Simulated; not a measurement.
System: the americium ion Am⁷³⁺, configuration [Ar] 3d3 4s1 (high spin). Theory: scalar-relativistic Kohn-Sham, r2SCAN, spin-polarised, spherical densities, finite nucleus (computed with the in-house radial solver).

```
Z 95
configuration [Ar] 3d3 4s1
relativity scalar-relativistic
functional r2scan,r2scan
spin polarised
nucleus finite rms 5.9048 fm
c 137.035999084
```

Wanted: the number of electrons inside radius r (solid) and the radial density 4πr²ρ (dashed).

The count levels off at 22 electrons. Half of them lie within 0.0854 bohr, 90 % within 0.192 bohr and 99 % within 0.327 bohr. The radial density has minima at 0.0167 and 0.0825 bohr, where the count stands at 1.9 and 10.7; these part the shells that the density resolves.

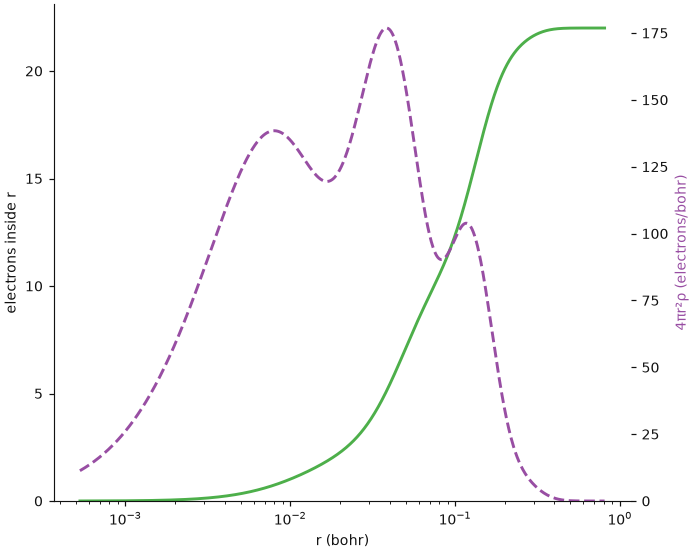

The run behind this took 0.12 s of wall time on one thread (processor not recorded).
